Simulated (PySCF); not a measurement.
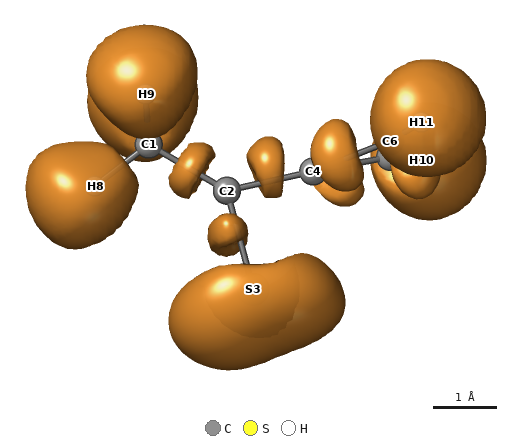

C$_{5}$H$_{5}$S (SMILES CC(=S)c1c[cH+]1) (charge +1). Isosurface of the ELF at 0.8 (orange), seen from one side. Only the valence region is drawn (cores and ρ < 0.01 e/Å³ removed).

Geometry: GFN2-xTB.

Computed with PBE0/pcSseg-1, SCF density, gas phase, non-relativistic in PySCF 2.14.0.

The calculation's input:

```
{"job": {"kind": "nmr", "xc": "PBE0", "basis": "pcSseg-1"}, "charge": 1, "multiplicity": 1}
C     -1.899466     0.029363    -0.261645
C     -0.655925    -0.040592     0.479166
S     -0.235467    -0.180928     2.066565
C      0.713466    -0.017339     0.165765
C      1.933315    -0.652826    -0.255984
C      1.937712     0.673446    -0.141768
H     -1.942209    -0.771589    -1.005649
H     -2.755876    -0.038738     0.405402
H     -1.946968     0.963272    -0.829834
H      2.422779    -1.577245    -0.461125
H      2.434064     1.615846    -0.186857
```

Launched as:

```sh
OMP_NUM_THREADS=1 python probes_run.py task.json out
```

### Identify the bonds, lone pairs and shells in this picture.

At this value the surface marks out five regions between bonded C–C atoms (shared pairs), one region between bonded C–S atoms (shared pairs), five regions around hydrogen nuclei and one region wrapped around S (its lone pairs, merged into a ring or cap). Along the contacts the grid gives the following. C–C (1.33 Å): the ELF peaks at about 0.85 between the atoms; a multiple bond. C–S (1.65 Å): the ELF peaks at about 0.90 between the atoms, as expected for localised, covalent bonding.

The PBE0/pcSseg-1 NMR shielding run behind this (11 atoms in its input) took 40 s of wall time on one thread of AMD EPYC, with a peak memory of 0.7 GiB. The host was shared with other jobs, which can slow a run.
